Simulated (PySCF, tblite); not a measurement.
# C₅H₈BFO: geometry, infrared bands and NMR shifts

Aim: predict the infrared bands and NMR shifts of C₅H₈BFO (`C#CBCCOCF`).

The runs use tblite 0.8.0 and PySCF 2.14.0, with density-fitted response routines of our own; the level of theory stands in each step. All values are computed, except where a source is named. Atoms are numbered from 0 throughout.

### Step 1. The molecule as given

16 atoms, charge 0, multiplicity 1; geometry from: force field or distance geometry start.

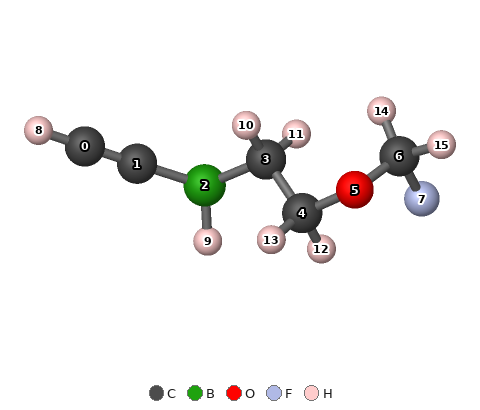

As it starts; carbon dark grey, boron green, oxygen red, fluorine light blue, hydrogen pink, atoms numbered.

### Step 2. Relaxing the molecule with GFN2-xTB

The job: settings as JSON, then the geometry in Å.

```
{"job": {"kind": "relax", "xc": "GFN2-xTB", "basis": "xTB"}, "charge": 0, "multiplicity": 1}
C     -2.617600     1.638200     2.757100
C     -2.210200     1.186000     1.713500
B     -1.648200     0.591300     0.405900
C     -0.069800     0.388600     0.277400
C      0.295300    -1.053700     0.137600
O      1.661300    -1.206100     0.034100
C      2.256400    -0.551600    -1.027900
F      1.682300    -1.063700    -2.186100
H     -2.983000     2.058500     3.672400
H     -2.309400    -0.307800    -0.050700
H      0.353800     0.819400     1.211500
H      0.252600     0.967600    -0.596700
H     -0.147400    -1.516600    -0.786900
H     -0.046200    -1.650500     1.017800
H      2.190600     0.551800    -0.998700
H      3.331900    -0.842400    -1.056700
```

Started as:

```bash
$ OMP_NUM_THREADS=1 python probes_run.py task.json out
```

The driver reads the jobs from task.json and runs them one after another.

**Question.** This job is followed by: GFN2-xTB harmonic vibrations, gas phase; GIAO PBE0/pcSseg-1 NMR shielding, non-relativistic, gas phase. What will the session give for the following? strongest single infrared mode (GFN2-xTB); zero-point energy (GFN2-xTB); 13C shifts against TMS (PBE0/pcSseg-1); 1H shifts against TMS (PBE0/pcSseg-1, means over atoms taken as alike); 11B shifts against BF3·OEt2 (PBE0/pcSseg-1); 17O shifts against H2O (PBE0/pcSseg-1); 19F shifts against CFCl3 (PBE0/pcSseg-1); surface potential, least and greatest.

As calculated:

```
                                                              quantity                               value
                             strongest single infrared mode (GFN2-xTB)               1115 cm⁻¹, 223 km/mol
                                          zero-point energy (GFN2-xTB)                       74.4 kcal/mol
                                13C shifts against TMS (PBE0/pcSseg-1)  138.1, 102.3, 98.7, 68.0, 33.9 ppm
1H shifts against TMS (PBE0/pcSseg-1, means over atoms taken as alike)    6.82, 5.59, 4.94, 4.31, 1.86 ppm
                           11B shifts against BF3·OEt2 (PBE0/pcSseg-1)                            71.0 ppm
                                17O shifts against H2O (PBE0/pcSseg-1)                            99.5 ppm
                              19F shifts against CFCl3 (PBE0/pcSseg-1)                          -181.1 ppm
                                 surface potential, least and greatest                  -1.22 V and 1.65 V
```

Over 161 steps the energy fell by 0.642 eV; of the close pairs, C4–O5 changed most, 1.378 to 1.434 Å. All 42 modes are real, so the xTB geometry is a minimum. The strongest single mode, at 1115 cm⁻¹, is carried by O5, C6, C4. GFN2-xTB is a fitted tight-binding method: band positions and strengths are rough. Its intensities can rank the bands wrongly. At PBE0/pcSseg-1: The largest span, 316 ppm, is at C1, where the paramagnetic term is -166 ppm. At PBE0/pcSseg-1, counted by nearest atom on the grid, the HOMO lies on O5 27 %; C0 24 %, the LUMO on B2 44 %; C0 21 %.

Wall-clock times with 16 atoms in the input: PBE0/pcSseg-1 NMR shielding in PySCF, 63 s, on one thread of Intel Xeon at 2.7 GHz. The times give a sense of scale. The hosts were shared, so the times are rough.
